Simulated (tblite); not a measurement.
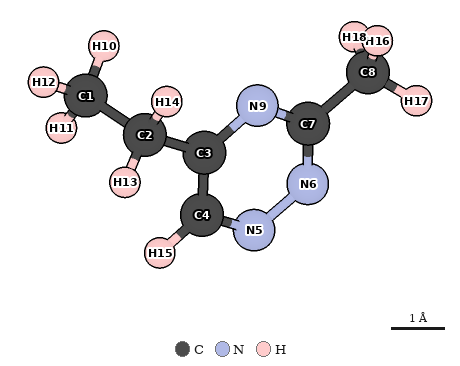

Starting structure of C₆H₉N₃. A ball-and-stick model, seen at a tilt.

These are results of GFN2-xTB geometry optimisation, gas phase (tblite 0.8.0), not measurements.

```xyz
18

C    -2.5921    0.4545    0.3650
C    -1.7466   -0.7763    0.1526
C    -0.3637   -0.4313   -0.3441
C    -0.1302   -0.2889   -1.7078
N     1.0884    0.0387   -2.1471
N     2.0719    0.2517   -1.2532
C     1.8090    0.1159    0.0645
C     2.9211    0.3934    1.0379
N     0.6037   -0.2176    0.5676
H    -2.1440    1.1448    1.0868
H    -2.7490    0.9979   -0.5763
H    -3.5897    0.1727    0.7524
H    -2.2389   -1.4687   -0.5238
H    -1.6396   -1.3170    1.1117
H    -0.8936   -0.4425   -2.4503
H     2.7713   -0.1823    1.9680
H     3.8819    0.1128    0.6051
H     2.9314    1.4488    1.2793
```

Q: Predict the outcome.

A: The largest move after the best rigid fit is that of H16, 0.072 Å. By element the largest moves are H 0.072 Å, C 0.049 Å, N 0.045 Å. Near-neighbour distances that change, for instance: N5–N6 1.346 → 1.303 Å, C3–N9 1.346 → 1.322 Å, C1–C2 1.508 → 1.531 Å, C1–H12 1.107 → 1.087 Å. Among the angles between lasting bonds that change: H13–C2–H14 105.8° → 109.5°, C4–C3–N9 121.8° → 118.8°, C2–C3–C4 120.0° → 122.9°. After 34 geometry steps the energy has fallen by 0.170 eV.

Final geometry:

```xyz
18

C    -2.5823    0.4588    0.3627
C    -1.7314   -0.8023    0.1912
C    -0.3789   -0.4358   -0.3279
C    -0.1070   -0.2689   -1.6943
N     1.0986    0.0603   -2.1092
N     2.0495    0.2528   -1.2397
C     1.7847    0.1176    0.0505
C     2.8831    0.3766    1.0211
N     0.5939   -0.2326    0.5438
H    -2.1095    1.1351    1.0710
H    -2.6979    0.9773   -0.5869
H    -3.5678    0.1946    0.7377
H    -2.2192   -1.4844   -0.5080
H    -1.6140   -1.2949    1.1570
H    -0.8556   -0.4129   -2.4596
H     2.7100   -0.1905    1.9313
H     3.8395    0.1187    0.5763
H     2.8955    1.4369    1.2713
```

The end point in the same view:

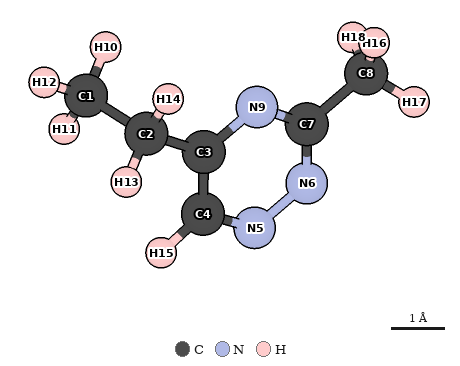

The GFN2-xTB geometry optimisation behind this (18 atoms in its input) needed 0.21 s on one thread of Arm Neoverse V1, with a peak memory of 0.18 GiB. The host was shared with other jobs, which can slow a run.
